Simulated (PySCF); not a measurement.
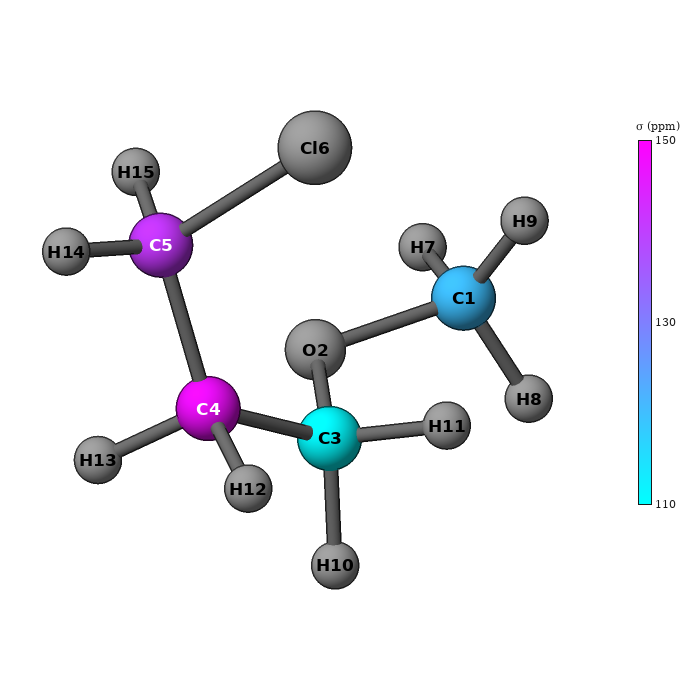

Atoms are coloured by their isotropic NMR shieldings (C only, the others grey). Geometry: a frame of a GFN2-xTB molecular-dynamics simulation, not a minimum. Properties computed with GIAO PBE0/pcSseg-1 NMR shielding, non-relativistic, gas phase (PySCF 2.14.0).

Which C atom is the most shielded (lowest chemical shift)?

Answer. C4 (147.7 ppm).

Which C atom is the least shielded (highest chemical shift)?

Answer. C3 (110.7 ppm).

How wide is the range of C shifts?

Answer. 37.0 ppm.

Give the isotropic NMR shieldings of the C atoms atom by atom.

```csv
atom,σ (ppm)
C1,119.9
C3,110.7
C4,147.7
C5,141.2
```

The PBE0/pcSseg-1 NMR shielding run behind this (15 atoms in its input) took 39 s (wall time) on one thread (processor not recorded).
